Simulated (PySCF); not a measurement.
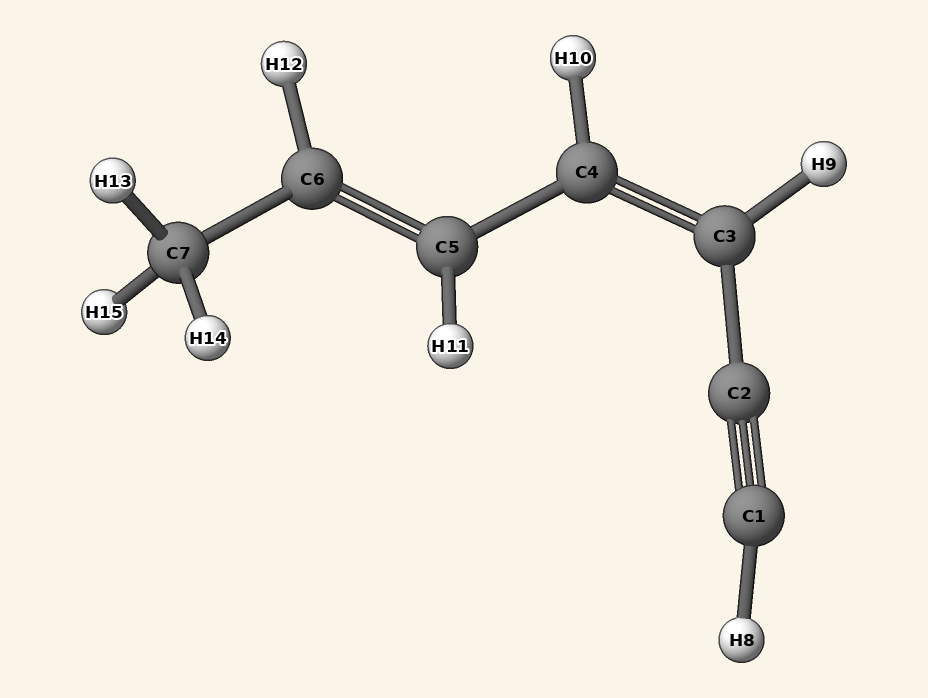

The questions are on isotropic NMR shieldings of the C atoms. Geometry: a frame of a GFN2-xTB molecular-dynamics simulation, not a minimum. Level of theory: GIAO PBE0/pcSseg-1 NMR shielding, non-relativistic, gas phase (PySCF 2.14.0).

Give the isotropic NMR shieldings of the C atoms atom by atom.

| atom | σ (ppm) |
| --- | --- |
| C1 | 89.9 |
| C2 | 91.8 |
| C3 | 64.3 |
| C4 | 25.7 |
| C5 | 37.0 |
| C6 | 33.7 |
| C7 | 154.4 |

Run time: the PBE0/pcSseg-1 NMR shielding run behind this (15 atoms in its input) took 46 s on one thread (processor not recorded).
